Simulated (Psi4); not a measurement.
## Run report: BH$_{3}$Cl (charge −1), single-point calculation (part 1 of 2)

- system: BH$_{3}$Cl, charge −1, SMILES [H][B-]([H])([H])Cl
- method: OMP2/cc-pVTZ, RHF (Psi4 1.11)

The geometry comes from this level: GFN2-xTB.

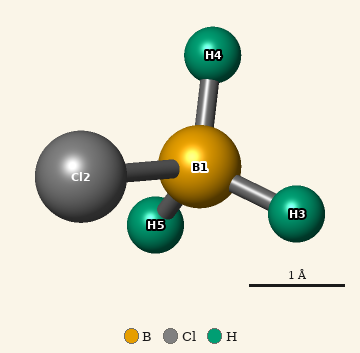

**Figure 1.** The structure as given in the input (ball-and-stick view, seen at a tilt; atoms are numbered from 1 in the order of the input). Bond lengths as drawn: B–Cl 1.87 Å and B–H 1.21 Å.

Input file (job.py):
```python
import psi4

psi4.set_memory('1600 MB')
psi4.set_num_threads(1)
psi4.core.set_output_file('output.dat', False)

with open('bclh3.xyz') as f:
    atoms = ''.join(f.readlines()[2:])
m = psi4.geometry('-1 1\n' + atoms + 'symmetry c1')

psi4.set_options({
    'basis': 'cc-pVTZ',
    'puream': True,
    'e_convergence': 1e-09,
    'd_convergence': 1e-08,
    'scf_type': 'pk',
    'num_frozen_docc': 6,
})

energy_value, wavefunction = psi4.energy('omp2', molecule=m, return_wfn=True)
print(f'omp2 energy: {energy_value:.10f} Eh')
for k, v in sorted(psi4.core.scalar_variables().items()):
    print(f'{k:45s} {v:18.10f}')
```

File bclh3.xyz:
```
5
BClH3
B     -0.001280     0.001630    -0.167010
Cl     0.013600    -0.021140     1.707330
H      1.152300     0.011380    -0.522240
H     -0.586640     1.005700    -0.497000
H     -0.577980    -0.997580    -0.521080
```

Hardware: 1 thread of Intel Xeon (Granite Rapids), 64 GiB of memory available, shared host.

Run as:
```bash
python job.py
```

The program's output:
```
=> Loading Basis Set <=

    Name: CC-PVTZ
    Role: ORBITAL
    Keyword: BASIS

         ---------------------------------------------------------
                                   SCF
                              RHF Reference
                        1 Threads,   1525 MiB Core
         ---------------------------------------------------------

  ==> Geometry <==

    Molecular point group: c1
    Full point group: C1

    Geometry (in Angstrom), charge = -1, multiplicity = 1:

       Center              X                  Y                   Z               Mass
    ------------   -----------------  -----------------  -----------------  -----------------
         B           -0.010444349277     0.015948783781    -1.316203006453    11.009305360000
         CL           0.004435650723    -0.006821216219     0.558136993547    34.968852682000
         H            1.143135650723     0.025698783781    -1.671433006453     1.007825032230
         H           -0.595804349277     1.020018783781    -1.646193006453     1.007825032230
         H           -0.587144349277    -0.983261216219    -1.670273006453     1.007825032230

  Running in c1 symmetry.

  Rotational constants: A =      4.16818  B =      0.41775  C =      0.41774 [cm^-1]
  Rotational constants: A = 124958.91282  B =  12523.79356  C =  12523.43792 [MHz]
  Nuclear repulsion =   42.139721438069571

  Charge       = -1
  Multiplicity = 1
  Electrons    = 26
  Nalpha       = 13
  Nbeta        = 13

  ==> Algorithm <==

  SCF Algorithm Type is PK.
  DIIS enabled.
  MOM disabled.
  Fractional occupation disabled.
  Guess Type is SAD.
  Energy threshold   = 1.00e-09
  Density threshold  = 1.00e-08
  Integral threshold = 1.00e-12

  ==> Primary Basis <==

  Basis Set: CC-PVTZ
    Blend: CC-PVTZ
    Number of shells: 40
    Number of basis functions: 106
    Number of Cartesian functions: 119
    Spherical Harmonics?: true
    Max angular momentum: 3

  ==> Integral Setup <==

  Using in-core PK algorithm.
   Calculation information:
      Number of atoms:                   5
      Number of AO shells:              40
      Number of primitives:            110
      Number of atomic orbitals:       119
      Number of basis functions:       106

      Integral cutoff                 1.00e-12
      Number of threads:                 1

  Performing in-core PK
  Using 32165912 doubles for integral storage.
  We computed 336487 shell quartets total.
  Whereas there are 336610 unique shell quartets.

  ==> DiskJK: Disk-Based J/K Matrices <==

    J tasked:                  Yes
    K tasked:                  Yes
    wK tasked:                  No
    Memory [MiB]:             1144
    Schwarz Cutoff:          1E-12

  Minimum eigenvalue in the overlap matrix is 2.0031737514E-03.
  Reciprocal condition number of the overlap matrix is 3.3451656440E-04.
    Using symmetric orthogonalization.

  ==> Pre-Iterations <==

  SCF Guess: Superposition of Atomic Densities via on-the-fly atomic UHF (no occupation information).

   -------------------------
    Irrep   Nso     Nmo
   -------------------------
     A        106     106
   -------------------------
    Total     106     106
   -------------------------

  ==> Iterations <==

                        Total Energy        Delta E     RMS |[F,P]|

   @RHF iter SAD:  -485.36861435830116   -4.85369e+02   0.00000e+00
   @RHF iter   1:  -485.94449187091789   -5.75878e-01   2.63004e-03 DIIS/ADIIS
   @RHF iter   2:  -485.99332215541716   -4.88303e-02   1.02357e-03 DIIS/ADIIS
   @RHF iter   3:  -485.99992227804705   -6.60012e-03   1.75580e-04 DIIS/ADIIS
   @RHF iter   4:  -486.00032228379291   -4.00006e-04   5.27025e-05 DIIS
   @RHF iter   5:  -486.00036558225634   -4.32985e-05   9.20403e-06 DIIS
   @RHF iter   6:  -486.00036661278961   -1.03053e-06   2.07683e-06 DIIS
   @RHF iter   7:  -486.00036665833653   -4.55469e-08   3.60719e-07 DIIS
   @RHF iter   8:  -486.00036665982407   -1.48754e-09   6.73935e-08 DIIS
   @RHF iter   9:  -486.00036665990655   -8.24798e-11   1.24387e-08 DIIS
   @RHF iter  10:  -486.00036665990945   -2.89901e-12   2.29273e-09 DIIS
  Energy and wave function converged.

  ==> Post-Iterations <==

    Orbital Energies [Eh]
    ---------------------

    Doubly Occupied:

       1A   -104.569883     2A    -10.297737     3A     -7.764298
       4A     -7.763521     5A     -7.763521     6A     -7.347478
       7A     -0.840143     8A     -0.472961     9A     -0.279691
      10A     -0.279505    11A     -0.255546    12A     -0.180224
      13A     -0.180092

    Virtual:

      14A      0.360027    15A      0.399374    16A      0.410147
      17A      0.410203    18A      0.476813    19A      0.476869
      20A      0.552525    21A      0.580452    22A      0.684789
      23A      0.684838    24A      0.704315    25A      0.754079
      26A      0.754118    27A      0.794116    28A      0.794325
      29A      0.889723    30A      0.891310    31A      0.891451
      32A      1.063123    33A      1.112385    34A      1.112415
      35A      1.132209    36A      1.167553    37A      1.167715
      38A      1.216127    39A      1.348415    40A      1.348529
      41A      1.415686    42A      1.437079    43A      1.652202
      44A      1.652295    45A      1.745258    46A      1.745465
      47A      1.928067    48A      1.964716    49A      1.965016
      50A      2.116866    51A      2.171293    52A      2.219179
      53A      2.219379    54A      2.409774    55A      2.409982
      56A      2.434459    57A      2.463063    58A      2.463121
      59A      2.503442    60A      2.553744    61A      2.557788
      62A      2.557843    63A      2.637132    64A      2.637232
      65A      2.659307    66A      2.691361    67A      2.846394
      68A      2.846424    69A      2.891074    70A      2.891301
      71A      2.913455    72A      3.042465    73A      3.042679
      74A      3.077555    75A      3.223554    76A      3.223659
      77A      3.542101    78A      3.542430    79A      3.609087
      80A      3.778017    81A      3.951123    82A      3.951186
      83A      3.975008    84A      4.274518    85A      4.296982
      86A      4.297163    87A      4.463104    88A      4.515133
      89A      4.515294    90A      4.535644    91A      4.651784
      92A      4.652178    93A      4.798274    94A      4.810459
      95A      4.811508    96A      5.091162    97A      5.092339
      98A      5.097714    99A      5.199875   100A      5.414407
     101A      5.420704   102A      5.420756   103A      5.522828
     104A      5.523285   105A      5.720353   106A     11.447102

    Final Occupation by Irrep:
              A
    DOCC [    13 ]
    NA   [    13 ]
    NB   [    13 ]

  @RHF Final Energy:  -486.00036665990945

   => Energetics <=

    Nuclear Repulsion Energy =             42.1397214380695715
    One-Electron Energy =                -760.2909732994901333
    Two-Electron Energy =                 232.1508852015110733
    Total Energy =                       -486.0003666599094458

Computation Completed

Properties will be evaluated at   0.000000,   0.000000,   0.000000 [a0]

Properties computed using the SCF density matrix

 Multipole Moments:

 ------------------------------------------------------------------------------------
     Multipole            Electronic (a.u.)      Nuclear  (a.u.)        Total (a.u.)
 ------------------------------------------------------------------------------------

 L = 1.  Multiply by 2.5417464519 to convert [e a0] to [Debye]
 Dipole X            :          0.0407577           -0.0314237            0.0093340
 Dipole Y            :         -0.0647549            0.0495856           -0.0151693
 Dipole Z            :          5.0563210           -3.9317361            1.1245849
 Magnitude           :                                                    1.1247259

 ------------------------------------------------------------------------------------

	total time  =          4 seconds =       0.07 minutes
  Constructing Basis Sets for DFOCC...

   => Loading Basis Set <=

    Name: (CC-PVTZ AUX)
    Role: JKFIT
    Keyword: DF_BASIS_SCF

   => Loading Basis Set <=

    Name: (CC-PVTZ AUX)
    Role: RIFIT
    Keyword: DF_BASIS_CC

  Module DFOCC Options:
  ----------------------------------------------------------------------------
  ACTIVE                        => (empty)
  BASIS_RELATIVISTIC            => (empty)
  BENCH                         => (empty)
  CC_DIIS_MAX_VECS              => (empty)
  CC_DIIS_MIN_VECS              => (empty)
  CC_LAMBDA                     => (empty)
  CC_MAXITER                    => (empty)
  CC_TYPE                       => (empty)
  CHOLESKY                      => FALSE           !
  CHOLESKY_TOLERANCE            => (empty)
  CI_TYPE                       => (empty)
  COMPUT_S2                     => (empty)
  CUBEPROP_BASIS_FUNCTIONS      => (empty)
  CUBEPROP_FILEPATH             => (empty)
  CUBEPROP_ISOCONTOUR_THRESHOLD => (empty)
  CUBEPROP_ORBITALS             => (empty)
  CUBEPROP_TASKS                => (empty)
  CUBIC_BASIS_TOLERANCE         => (empty)
  CUBIC_BLOCK_MAX_POINTS        => (empty)
  CUBIC_GRID_OVERAGE            => (empty)
  CUBIC_GRID_SPACING            => (empty)
  CUTOFF                        => (empty)
  DDX                           => (empty)
  DEBUG                         => (empty)
  DERTYPE                       => (empty)
  DF_BASIS_CC                   => (empty)
  DIE_IF_NOT_CONVERGED          => (empty)
  DKH_ORDER                     => (empty)
  DOCC                          => (empty)
  DO_DIIS                       => (empty)
  DO_LEVEL_SHIFT                => (empty)
  DO_SCS                        => FALSE           !
  DO_SOS                        => FALSE           !
  E3_SCALE                      => (empty)
  EKT_IP                        => (empty)
  EXTERNAL_POTENTIAL_SYMMETRY   => (empty)
  E_CONVERGENCE                 => 1e-09           !
  FREEZE_CORE                   => (empty)
  FREEZE_CORE_POLICY            => (empty)
  FROZEN_DOCC                   => (empty)
  FROZEN_UOCC                   => (empty)
  HESS_TYPE                     => (empty)
  INTEGRAL_CUTOFF               => (empty)
  INTEGRAL_PACKAGE              => (empty)
  LEVEL_SHIFT                   => (empty)
  LINEQ_SOLVER                  => (empty)
  LITERAL_CFOUR                 => (empty)
  LS_THC_BASIS_TOLERANCE        => (empty)
  LS_THC_DF                     => (empty)
  LS_THC_PRUNING_SCHEME         => (empty)
  LS_THC_RADIAL_POINTS          => (empty)
  LS_THC_SPHERICAL_POINTS       => (empty)
  LS_THC_S_EPSILON              => (empty)
  LS_THC_WEIGHTS_TOLERANCE      => (empty)
  MAT_NUM_COLUMN_PRINT          => (empty)
  MAX_MOGRAD_CONVERGENCE        => (empty)
  MAX_RADIAL_MOMENT             => (empty)
  MBIS_D_CONVERGENCE            => (empty)
  MBIS_MAXITER                  => (empty)
  MBIS_PRUNING_SCHEME           => (empty)
  MBIS_RADIAL_POINTS            => (empty)
  MBIS_SPHERICAL_POINTS         => (empty)
  MOLDEN_WITH_VIRTUAL           => (empty)
```

The Psi4 run behind this (5 atoms in its input) took 13 s of wall time on one thread of Intel Xeon 6975P-C (Granite Rapids). The machine was shared with other jobs.
